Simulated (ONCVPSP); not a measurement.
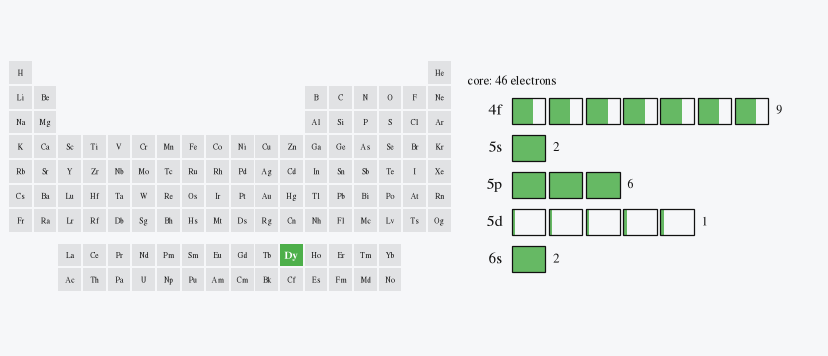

Figure 1. Left, the place of dysprosium in the periodic table; right, the valence shells of the reference configuration: a box for each of the 2l + 1 orbitals, shaded by the share of the shell that is filled, with the electron count at the right.

Pseudopotential generation for Dy

System: dysprosium (Dy, Z = 66), core [Kr] 4d10, reference valence 4f9 5s2 5p6 5d1 6s2, valence charge 20.
Method: ONCV potential, PBE, scalar-relativistic, made with ONCVPSP 4.0.1.

## The input
```
# ATOM AND REFERENCE CONFIGURATION
# atsym  z   nc   nv     iexc    psfile
  Dy 66.00    9    5        4      upf
#
#   n    l    f
    1    0    2.00
    2    0    2.00
    2    1    6.00
    3    0    2.00
    3    1    6.00
    3    2   10.00
    4    0    2.00
    4    1    6.00
    4    2   10.00
    4    3    9.00
    5    0    2.00
    5    1    6.00
    5    2    1.00
    6    0    2.00
#
# PSEUDOPOTENTIAL AND OPTIMIZATION
# lmax
    3
#
#   l,   rc,      ep,       ncon, nbas, qcut
    0    2.10    0.00    3    6    6.90
    1    1.40    0.00    4    7    5.70
    2    3.00    0.00    3    8    5.70
    3    1.10    0.00    3    7   17.00
#
# LOCAL POTENTIAL
# lloc, lpopt,  rc(5),   dvloc0
    4    5    0.70    3.00
#
# VANDERBILT-KLEINMAN-BYLANDER PROJECTORs
# l, nproj, debl
    0    2    3.60
    1    1    1.90
    2    2    3.40
    3    2    0.70
#
# MODEL CORE CHARGE
# icmod, fcfact, rcfact
    0    0.00    0.00
#
# LOG DERIVATIVE ANALYSIS
# epsh1, epsh2, depsh
   -3.00    5.00    0.02
#
# OUTPUT GRID
# rlmax, drl
    6.00    0.01
#
# TEST CONFIGURATIONS
# ncnf
    4
# nvcnf
#   n    l    f
    5
    4    3   10.00
    5    0    2.00
    5    1    6.00
    5    2    0.00
    6    0    2.00
#
    5
    4    3   10.00
    5    0    2.00
    5    1    6.00
    5    2    0.00
    6    0    1.00
#
    5
    4    3   10.00
    5    0    2.00
    5    1    6.00
    5    2    0.00
    6    0    0.00
#
    5
    4    3   10.00
    5    0    2.00
    5    1    6.00
    5    2    1.00
    6    0    1.00
#
```

Hardware: 1 CPU thread, shared host.

Command:
```bash
oncvpsp.x < Dy.dat > Dy.out
```

## Output (extracts)
```
ONCVPSP  (Optimized Norm-Conservinng Vanderbilt PSeudopotential)
scalar-relativistic version 4.0.1

#   n    l    f        energy (Ha)
    1    0    2.00    -1.9723131E+03
    2    0    2.00    -3.2865125E+02
    2    1    6.00    -2.9160955E+02
    3    0    2.00    -7.3383158E+01
    3    1    6.00    -6.2014310E+01
    3    2   10.00    -4.7403525E+01
    4    0    2.00    -1.4731400E+01
    4    1    6.00    -1.0984485E+01
    4    2   10.00    -5.8828718E+00
    4    3    9.00    -3.3765918E-01
    5    0    2.00    -1.9414332E+00
    5    1    6.00    -1.0477815E+00
    5    2    1.00    -8.4965261E-02
    6    0    2.00    -1.5673084E-01

Reference configufation results
  iterations    34
  all-electron total energy (Ha)   -1.21570942D+04

Begin loop to  construct optimized pseudo wave functions
and semi-local pseudopoentials for all angular momenta

Calculating optimized projector #   1

 for l=   0

    Fraction of norm inside rc  0.957166
    Optimizing pswf for qcut=   6.90 a_B^-1,  ecut=  23.81 Ha
    Residual kinetic energy error=  1.40D-07 Ha

    Energy error per electron        Cutoff
         Ha          eV             Ha
         0.01000     0.27211       10.34
         0.00100     0.02721       13.90
         0.00010     0.00272       16.75
         0.00001     0.00027       18.94

Calculating optimized projector #   2

 for l=   0

    Fraction of norm inside rc  0.062776
    Optimizing pswf for qcut=   6.90 a_B^-1,  ecut=  23.81 Ha
    Residual kinetic energy error=  2.92D-08 Ha

    Energy error per electron        Cutoff
         Ha          eV             Ha
         0.01000     0.27211        7.26
         0.00100     0.02721       12.37
         0.00010     0.00272       15.92
         0.00001     0.00027       18.64

Calculating optimized projector #   1

 for l=   1

    Fraction of norm inside rc  0.463513
    Optimizing pswf for qcut=   5.69 a_B^-1,  ecut=  16.18 Ha
    Residual kinetic energy error=  5.95D-03 Ha

    Energy error per electron        Cutoff
         Ha          eV             Ha
         0.01000     0.27211       14.50
         0.00100     0.02721       49.33
         0.00010     0.00272       70.47
         0.00001     0.00027       81.70

   Wellstate for l =  2  n =  9
     eigenvalue =   3.3150
     asymptotic potential =   3.8150
     half-point radius =  5.4864

Calculating optimized projector #   1

 for l=   2

    Fraction of norm inside rc  0.633251
    Optimizing pswf for qcut=   5.70 a_B^-1,  ecut=  16.23 Ha
    Residual kinetic energy error=  1.43D-09 Ha

    Energy error per electron        Cutoff
         Ha          eV             Ha
         0.01000     0.27211        6.11
         0.00100     0.02721        8.38
         0.00010     0.00272       10.35
         0.00001     0.00027       11.97

Calculating optimized projector #   2

 for l=   2

    Fraction of norm inside rc  0.150239
    Optimizing pswf for qcut=   5.70 a_B^-1,  ecut=  16.23 Ha
    Residual kinetic energy error=  6.57D-08 Ha

    Energy error per electron        Cutoff
         Ha          eV             Ha
         0.01000     0.27211        9.05
         0.00100     0.02721       11.29
         0.00010     0.00272       12.88
         0.00001     0.00027       13.94

   Wellstate for l =  3  n =  5
     eigenvalue =   0.3623
     asymptotic potential =   0.8623
     half-point radius =  7.4979

Calculating optimized projector #   1

 for l=   3

    Fraction of norm inside rc  0.796541
    Optimizing pswf for qcut=  17.01 a_B^-1,  ecut= 144.72 Ha
    Residual kinetic energy error=  1.51D-06 Ha

    Energy error per electron        Cutoff
         Ha          eV             Ha
         0.01000     0.27211       99.97
         0.00100     0.02721      114.38
         0.00010     0.00272      125.93
         0.00001     0.00027      135.11

Calculating optimized projector #   2

 for l=   3

    Fraction of norm inside rc  0.010111
    Optimizing pswf for qcut=  17.01 a_B^-1,  ecut= 144.72 Ha
    Residual kinetic energy error=  1.68D-08 Ha

    Energy error per electron        Cutoff
         Ha          eV             Ha
         0.01000     0.27211       65.71
         0.00100     0.02721       88.14
         0.00010     0.00272      105.60
         0.00001     0.00027      119.40

Construct Vanderbilt / Kleinmman-Bylander projectors

B matrix Hermiticity error, ll=   0
   1   2    1.5655E-04

  Orthonormal projector coefficients  2.2175E+01  1.2931E+00

B matrix Hermiticity error, ll=   2
   1   2   -1.1147E-04

  Orthonormal projector coefficients  1.5213E+01  1.5550E+00

B matrix Hermiticity error, ll=   3
   1   2    5.8867E-05

  Orthonormal projector coefficients -1.3685E+01 -5.2658E+00

Pseudoatom total energy -144.639792

Diagnostic tests using Vanderbilt-Kleinman-Bylander pseudopotentials
  1 or more projectors used as specified by nproj input data

   l    rcore       rmatch      e in        delta e   norm test  slope test

   0   2.1124851   2.1766247  -1.9414332   0.0000010   1.0001470   1.0001387
   0   2.1124851   2.1766247  -0.1567308   0.0000021   1.0000303   1.0000189

   1   1.4064716   1.4491751  -1.0477815  -0.0000106   1.0000002   1.0000393

   2   3.0065922   3.0978788  -0.0849653  -0.0000006   1.0000145   1.0000103
   2   3.0065922   3.0978788   3.3150347   0.0000160   1.0001022   1.0001022

   3   1.1005601   1.1339755  -0.3376592  -0.0000002   1.0003377   1.0003044
   3   1.1005601   1.1339755   0.3623408  -0.0000137   1.0005214   1.0005214

 Testing for bound ghosts
   n   l    E NL Schr. Eq   E Basis Diag.   E Cutoff

       0                      -20.555160     28.89  WARNING - GHOST(-)
   1   0       -1.941432       -1.941317     28.89
   2   0       -0.156729       -0.126022     28.89

       1                       -9.627001     77.57  WARNING - GHOST(-)
   2   1       -1.047792       -1.045665     77.57

   3   2       -0.084966       -0.083856     38.08

   4   3       -0.337659       -0.333845    244.64

 Testing for highly-localized positive-energy ghosts
       l    <radius>/rc     E Basis Diag.   E Cutoff

       2        0.596136        9.290842     38.08  WARNING - GHOST(+)

Test configuration 0

   n   l     f        eae           eps        diff
   1   0  2.0000-1972.31306183
   2   0  2.0000 -328.65124697
   2   1  6.0000 -291.60955223
   3   0  2.0000  -73.38315823
   3   1  6.0000  -62.01431015
   3   2 10.0000  -47.40352495
   4   0  2.0000  -14.73139987
   4   1  6.0000  -10.98448460
   4   2 10.0000   -5.88287181
   4   3  9.0000   -0.33765918   -0.33765939   -2.11D-07
   5   0  2.0000   -1.94143320   -1.94143217    1.02D-06
   5   1  6.0000   -1.04778150   -1.04779207   -1.06D-05
   5   2  1.0000   -0.08496526   -0.08496582   -5.57D-07
   6   0  2.0000   -0.15673084   -0.15672872    2.13D-06

    Total energies and differences
      AE_ref= -1.21570942D+04  AE_tst= -1.21570942D+04  dif=  0.00D+00
      PS_ref= -1.44639792D+02  PS_tst= -1.44639792D+02  dif= -2.84D-14
      PSP excitation error=  2.84D-14

Test configuration 1

sratom123: lschfb convergence ERROR n,l,iter=   4   3   4
```

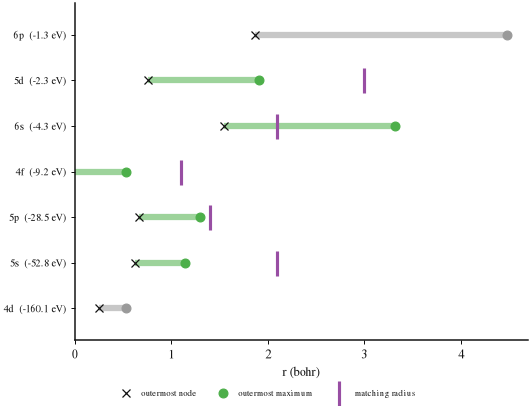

Figure 2. Outer shells of the all-electron reference atom: each bar runs from the outermost node (or the nucleus) to the outermost maximum of u(r); the tick is the radius chosen for the pseudo-wave. Shells without a tick have no pseudo-wave of their own. Levels, nodes and maxima are from ld1.x, scalar-relativistic.

- Radii against the shells: 5s: 2.10 bohr, outside the maximum; 5p: 1.40 bohr, outside the maximum; 4f: 1.10 bohr, outside the maximum; 6s: 2.10 bohr, between node and maximum; 5d: 3.00 bohr, outside the maximum.

## Outcome

| quantity | value |
| --- | --- |
| outcome | ended with an error |
| wall time | 2.1 s |

## Diagnosis

The generator stopped with the message “sratom123: lschfb convergence ERROR n,l,iter= 4 3 4”. In words: the all-electron bound-state solver failed for one shell. It was at work on the f channel when it stopped.
